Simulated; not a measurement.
## Run report: CClGeN, geometry relaxation

- system: CClGeN
- method: r2SCAN/def2-SVP, RKS

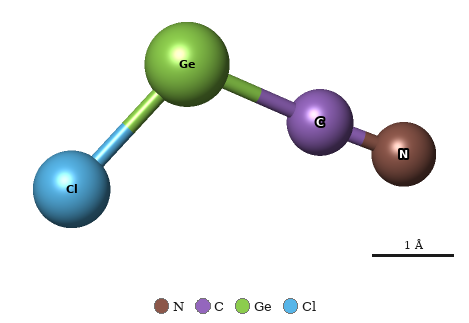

**Figure 1.** The input geometry (ball-and-stick view, seen at a tilt). Sticks mark near contacts. Bond lengths as drawn: Cl–Ge 2.13 Å, C–Ge 1.93 Å and C–N 1.15 Å.

Summary

```json
{"quantity": "outcome", "value": "converged"}
{"quantity": "total energy", "value": "−2629.504453 hartree"}
{"quantity": "basis functions", "value": "78"}
{"quantity": "largest force", "value": "0.004 eV/Å"}
{"quantity": "SCF solution under orbital rotations", "value": "stable"}
{"quantity": "dipole moment", "value": "3.21 D"}
{"quantity": "hardware", "value": "1 thread of Arm Neoverse V1, 24 GiB of memory available, shared host"}
{"quantity": "wall time", "value": "40 s"}
{"quantity": "peak memory", "value": "0.15 GiB"}
```

Input file
```yaml
crystal:
  periodic: [false, false, false]
  atoms:
    - {symbol: N, position_ang: [1.169800, -1.332900, 1.557000]}
    - {symbol: C, position_ang: [0.647700, -0.755000, 0.707300]}
    - {symbol: Ge, position_ang: [-0.063200, 0.127200, -0.853400]}
    - {symbol: Cl, position_ang: [0.017500, 2.230100, -0.539000]}
basis:
  gaussian:
    orbitals: def2-SVP
hamiltonian:
  xc: r2scan
relax: {}
```

Launch command:
```bash
dft run molecule.yaml --threads 1 --pin off --max-ram 3480MiB --events-out events.jsonl --progress --plain --runs-dir runs
```

The program's output
```
The last accepted step is kept in runs//last_step.txt (removed where the run ends without a failure and the disk answers)
Functional definition: r2SCAN
  name "r2SCAN"
  parameter k0 = 0.174
  parameter k1 = 0.065
  parameter a1 = 4.9479
  exchange = r2scan_x(k0 = k0, k1 = k1, a1 = a1)
  correlation = r2scan_c
876 factors; their error is unknown
mean field evaluation 1: about -71547.9126 eV, gradient 4.2e1 eV
mean field evaluation 2: about -71468.2270 eV, gradient 1.4e2 eV
mean field evaluation 4: about -71551.9321 eV, gradient 1.2e1 eV
mean field evaluation 8: about -71552.2964 eV, gradient 8.3e-2 eV
mean field evaluation 16: about -71552.2393 eV, gradient 6.2e-5 eV
mean field -71552.23928097 eV, -2629.4962937260 hartree, gradient 6.1e-5 eV, S^2 0.000000; 0 other end points of the search recorded, 0 dependent functions left out
the calculation of the forces begins
reference -71552.23928743 eV, -2629.4962939634 hartree; 31, 31 occupied and 47, 47 virtual orbitals, 876 factors
relax step   1: F+E_penalty+E_count = -71552.23928097 eV  Δ(F+E_penalty+E_count) = +0.000e0 eV  max|allowed force component| = 1.803e0 eV/Å  Δτ_max = 0.0000 Å  (28 SCF iters, accepted)
these checks for a lower state are left out or cut short: starts, cluster_reference, orbital_swaps, neighbouring_geometries, increment
876 factors; their error is unknown
mean field -71552.45393272 eV, -2629.5041820323 hartree, gradient 2.3e-5 eV, S^2 0.000000; 0 other end points of the search recorded, 0 dependent functions left out
the calculation of the forces begins
reference -71552.45393920 eV, -2629.5041822703 hartree; 31, 31 occupied and 47, 47 virtual orbitals, 876 factors
relax step   2: F+E_penalty+E_count = -71552.45393272 eV  Δ(F+E_penalty+E_count) = -2.147e-1 eV  max|allowed force component| = 3.091e-1 eV/Å  Δτ_max = 0.1950 Å  (37 SCF iters, accepted)
these checks for a lower state are left out or cut short: starts, cluster_reference, orbital_swaps, neighbouring_geometries, increment
876 factors; their error is unknown
mean field evaluation 32: about -71552.4594 eV, gradient 2.6e-5 eV
mean field -71552.45944784 eV, -2629.5043847092 hartree, gradient 2.6e-5 eV, S^2 0.000000; 0 other end points of the search recorded, 0 dependent functions left out
the calculation of the forces begins
reference -71552.45945431 eV, -2629.5043849468 hartree; 31, 31 occupied and 47, 47 virtual orbitals, 876 factors
relax step   3: F+E_penalty+E_count = -71552.45944784 eV  Δ(F+E_penalty+E_count) = -5.515e-3 eV  max|allowed force component| = 8.146e-2 eV/Å  Δτ_max = 0.0338 Å  (31 SCF iters, accepted)
these checks for a lower state are left out or cut short: starts, cluster_reference, orbital_swaps, neighbouring_geometries, increment
876 factors; their error is unknown
mean field -71552.46026583 eV, -2629.5044147697 hartree, gradient 2.3e-5 eV, S^2 0.000000; 0 other end points of the search recorded, 0 dependent functions left out
the calculation of the forces begins
reference -71552.46027230 eV, -2629.5044150074 hartree; 31, 31 occupied and 47, 47 virtual orbitals, 876 factors
relax step   4: F+E_penalty+E_count = -71552.46026583 eV  Δ(F+E_penalty+E_count) = -8.180e-4 eV  max|allowed force component| = 4.241e-2 eV/Å  Δτ_max = 0.0083 Å  (31 SCF iters, accepted)
these checks for a lower state are left out or cut short: starts, cluster_reference, orbital_swaps, neighbouring_geometries, increment
876 factors; their error is unknown
mean field -71552.46113109 eV, -2629.5044465675 hartree, gradient 1.5e-5 eV, S^2 0.000000; 0 other end points of the search recorded, 0 dependent functions left out
the calculation of the forces begins
reference -71552.46113755 eV, -2629.5044468048 hartree; 31, 31 occupied and 47, 47 virtual orbitals, 876 factors
relax step   5: F+E_penalty+E_count = -71552.46113109 eV  Δ(F+E_penalty+E_count) = -8.653e-4 eV  max|allowed force component| = 2.081e-2 eV/Å  Δτ_max = 0.0305 Å  (31 SCF iters, accepted)
these checks for a lower state are left out or cut short: starts, cluster_reference, orbital_swaps, neighbouring_geometries, increment
876 factors; their error is unknown
mean field -71552.46131012 eV, -2629.5044531467 hartree, gradient 2.3e-5 eV, S^2 0.000000; 0 other end points of the search recorded, 0 dependent functions left out
the calculation of the forces begins
reference -71552.46131658 eV, -2629.5044533842 hartree; 31, 31 occupied and 47, 47 virtual orbitals, 876 factors
relax step   6: F+E_penalty+E_count = -71552.46131012 eV  Δ(F+E_penalty+E_count) = -1.790e-4 eV  max|allowed force component| = 1.512e-2 eV/Å  Δτ_max = 0.0106 Å  (31 SCF iters, accepted)
these checks for a lower state are left out or cut short: starts, cluster_reference, orbital_swaps, neighbouring_geometries, increment
876 factors; their error is unknown
mean field -71552.46131303 eV, -2629.5044532536 hartree, gradient 8.3e-5 eV, S^2 0.000000; 0 other end points of the search recorded, 0 dependent functions left out
the calculation of the forces begins
reference -71552.46131949 eV, -2629.5044534911 hartree; 31, 31 occupied and 47, 47 virtual orbitals, 876 factors
relax step   7: F+E_penalty+E_count = -71552.46131303 eV  Δ(F+E_penalty+E_count) = -2.909e-6 eV  max|allowed force component| = 2.980e-3 eV/Å  Δτ_max = 0.0006 Å  (22 SCF iters, accepted)
876 factors; their error is unknown
mean field evaluation 64: about -71552.4797 eV, gradient 3.6e0 eV
```

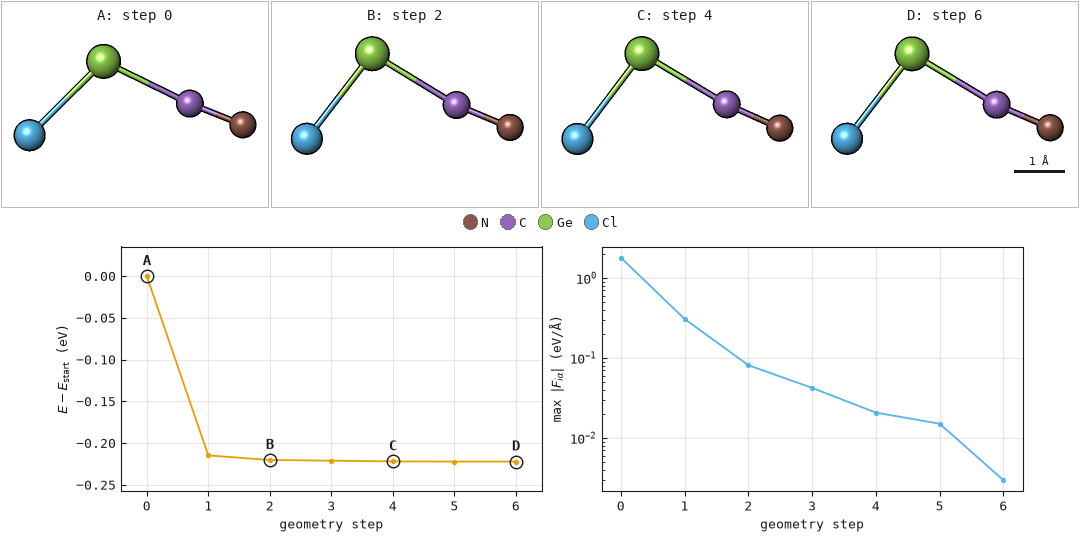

**Figure 2.** Frames of the relaxation (ball-and-stick view, seen at a tilt) above the curves, on which the letters mark them (the first geometry is step 0 here and step 1 in the log).

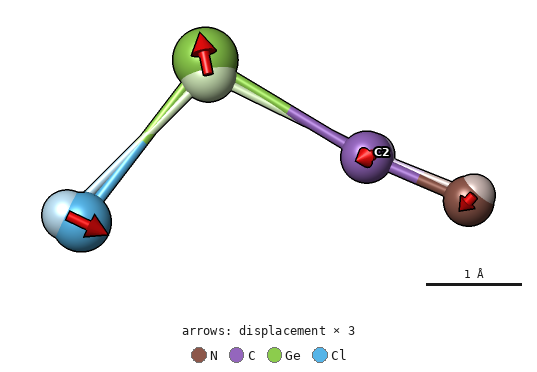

**Figure 3.** Start (faint) and end (solid) with the displacements as red arrows, magnified 3 times (ball-and-stick view, seen at a tilt). The two geometries are laid on each other by the best rigid fit. The energy falls by 0.222 eV in 6 geometry steps. Largest force component: 1.8 eV/Å at the start, 0.003 eV/Å at the end. The largest moves after the best rigid fit, 0.17 Å, are those of Ge3 and Cl4. Largest moves by element: Cl 0.17 Å, Ge 0.16 Å, C 0.09 Å, N 0.08 Å. Among the contacts that change: C2–Ge3 1.929 → 1.988 Å, Ge3–Cl4 2.128 → 2.185 Å, N1–C2 1.153 → 1.169 Å. Among the angles that change: C2–Ge3–Cl4 108.6° → 95.5°. (Atoms are counted from 1 in the order of the input.)

```
mean field -71552.46131303 eV, -2629.5044532536 hartree, gradient 8.3e-5 eV, S^2 0.000000; 1 other end points of the search recorded, 0 dependent functions left out
the calculation of the forces begins
reference -71552.46131949 eV, -2629.5044534911 hartree; 31, 31 occupied and 47, 47 virtual orbitals, 876 factors
Total energy: -71552.46131949 eV, -2629.5044534911 hartree
Atom 0 at     1.143759    -1.257586     1.582972 Å, force     0.000983    -0.001336     0.001994 eV/Å
Atom 1 at     0.686334    -0.680118     0.674995 Å, force    -0.001461     0.001814    -0.002980 eV/Å
Atom 2 at    -0.137313     0.054362    -0.978351 Å, force     0.000546     0.000153     0.001158 eV/Å
Atom 3 at     0.079021     2.152741    -0.407716 Å, force    -0.000067    -0.000631    -0.000172 eV/Å
Dipole moment:    -0.292470     0.044086    -0.599950 e Å
```

Trajectory as extended XYZ (Å, eV, eV/Å), 7 frames, from step=1 to step=7
```
4
Properties=species:S:1:pos:R:3:forces:R:3 step=1 energy=-71552.23928
N     1.1698   -1.3329    1.5570    0.8617  -1.2278   1.4311
C     0.6477   -0.7550    0.7073   -0.3411   1.4175  -0.2740
Ge   -0.0632    0.1272   -0.8534   -0.7665  -1.0109  -1.8033
Cl    0.0175    2.2301   -0.5390    0.2460   0.8212   0.6462
4
Properties=species:S:1:pos:R:3:forces:R:3 step=2 energy=-71552.45393
N     1.1664   -1.2350    1.5664   -0.1014   0.0888  -0.0874
C     0.6423   -0.6705    0.6848    0.1464  -0.2119   0.1220
Ge   -0.1304    0.0350   -0.9956    0.0100   0.3091   0.0924
Cl    0.0935    2.1399   -0.3837   -0.0550  -0.1860  -0.1270
4
Properties=species:S:1:pos:R:3:forces:R:3 step=3 energy=-71552.45945
N     1.1648   -1.2574    1.5706   -0.0415   0.0076  -0.0025
C     0.6521   -0.6817    0.6911    0.0815  -0.0158   0.0415
Ge   -0.1251    0.0521   -0.9799   -0.0349   0.0738  -0.0308
Cl    0.0800    2.1564   -0.4099   -0.0050  -0.0655  -0.0082
4
Properties=species:S:1:pos:R:3:forces:R:3 step=4 energy=-71552.46027
N     1.1605   -1.2606    1.5728   -0.0246   0.0022   0.0138
C     0.6600   -0.6792    0.6903    0.0424  -0.0030  -0.0138
Ge   -0.1274    0.0552   -0.9798   -0.0186  -0.0117  -0.0075
Cl    0.0787    2.1540   -0.4114    0.0009   0.0125   0.0075
4
Properties=species:S:1:pos:R:3:forces:R:3 step=5 energy=-71552.46113
N     1.1460   -1.2469    1.5852   -0.0076  -0.0091  -0.0117
C     0.6818   -0.6862    0.6701    0.0116   0.0149   0.0176
Ge   -0.1385    0.0543   -0.9824   -0.0052  -0.0208  -0.0097
Cl    0.0825    2.1482   -0.4011    0.0012   0.0150   0.0037
4
Properties=species:S:1:pos:R:3:forces:R:3 step=6 energy=-71552.46131
N     1.1439   -1.2571    1.5833   -0.0076   0.0086  -0.0151
C     0.6862   -0.6805    0.6747    0.0059  -0.0067   0.0116
Ge   -0.1375    0.0544   -0.9787    0.0019  -0.0006   0.0040
Cl    0.0792    2.1526   -0.4074   -0.0002  -0.0013  -0.0005
4
Properties=species:S:1:pos:R:3:forces:R:3 step=7 energy=-71552.46131
N     1.1438   -1.2576    1.5830    0.0010  -0.0013   0.0020
C     0.6863   -0.6801    0.6750   -0.0015   0.0018  -0.0030
Ge   -0.1373    0.0544   -0.9784    0.0005   0.0002   0.0012
Cl    0.0790    2.1527   -0.4077   -0.0001  -0.0006  -0.0002
```
